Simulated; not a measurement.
# Simulated scanning tunnelling microscopy of Pb(332)

Constant-current images of Pb(332), simulated with PBE, 18 × 4 k-points in the plane, at a sample bias of −1.2 V and +1.2 V. Heights count from the topmost atom.

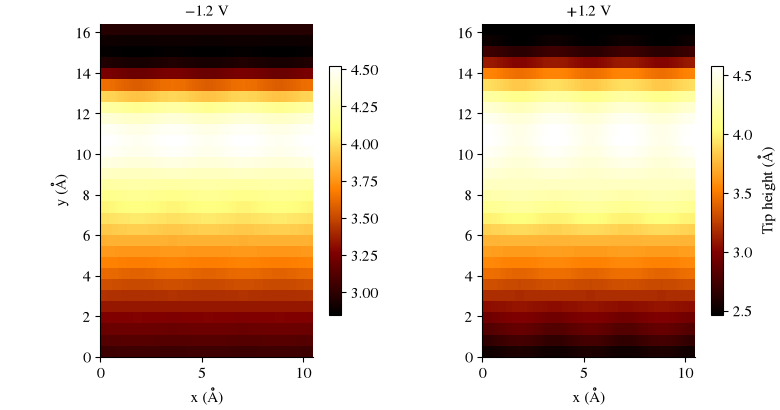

At −1.2 V, where electrons tunnel out of filled states of the sample, the tip stands highest along rows of Pb atoms, the edges of this face's steps, and its height varies by 1.68 Å. At +1.2 V, where electrons tunnel into empty states of the sample, the tip stands highest along rows of Pb atoms, the edges of this face's steps, and its height varies by 2.12 Å. Both polarities show the maximum at the same kind of site. The images rest on the density of states at the tip's centre (Tersoff–Hamann), without a real tip's shape or forces.

Run time: 5.1 min on 8 threads of Arm Neoverse N1, shared host (SCF and DOS, PBE, Pb, 18 atoms, k-mesh 18×4×1, cutoff 420 eV).
